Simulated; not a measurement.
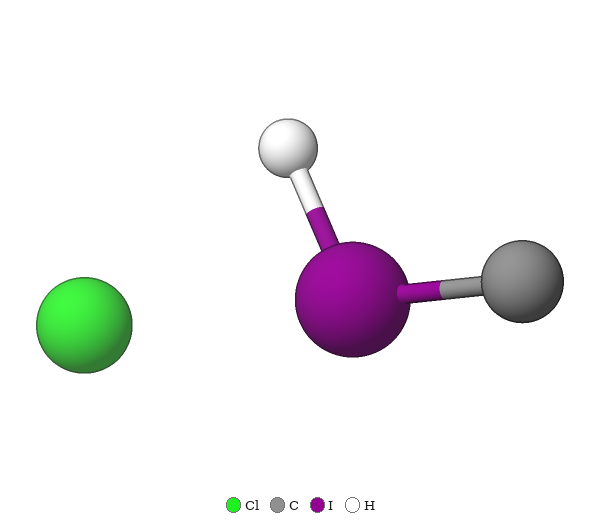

Ball-and-stick drawing of a structure.

State: charge −1, singlet. The computed structure is the end point of a PBE0-D4/def2-TZVPD optimisation. No frequency run is at hand to confirm it as a minimum.

What does the picture show?

Formula CHClI(-). Judged by distances it falls into 2 fragments: Cl, CHI. All atoms lie on one plane. Coordination: 1 I bent.

Timing: the PBE0-D4/def2-TZVPD run behind this (4 atoms in its input) took 49 s on 2 threads of Arm Neoverse V2. The host was shared with other jobs. The program was a development build.
